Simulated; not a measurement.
# Band gap in an electric field: Ga₂SSe bilayer, AB

Runs of a Ga₂SSe bilayer, AB, by r²SCAN; each point is a run of its own.

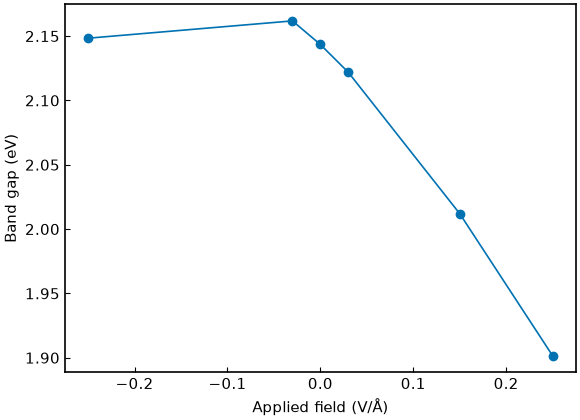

Without a field the gap is 2.14 eV; at 0.25 V/Å it is 1.90 eV.

| Applied field (V/Å) | Band gap (eV) |
| --- | --- |
| −0.25 | 2.15 |
| −0.03 | 2.16 |
| 0 | 2.14 |
| 0.03 | 2.12 |
| 0.15 | 2.01 |
| 0.25 | 1.90 |

Values given without a source come from calculations.

Measured cost of this study's runs, whether or not they are used above (r2SCAN-D4, Ga2SeS, 8 atoms, k-mesh 18×18×1, cutoff 500 eV), all on 4 threads of AMD EPYC 9R14 (Zen 4), shared host:

| run | runs | wall time |
| --- | --- | --- |
| SCF, bands and DOS | 2 | 53 to 58 s each |
| SCF and bands | 4 | 36 to 40 s each |
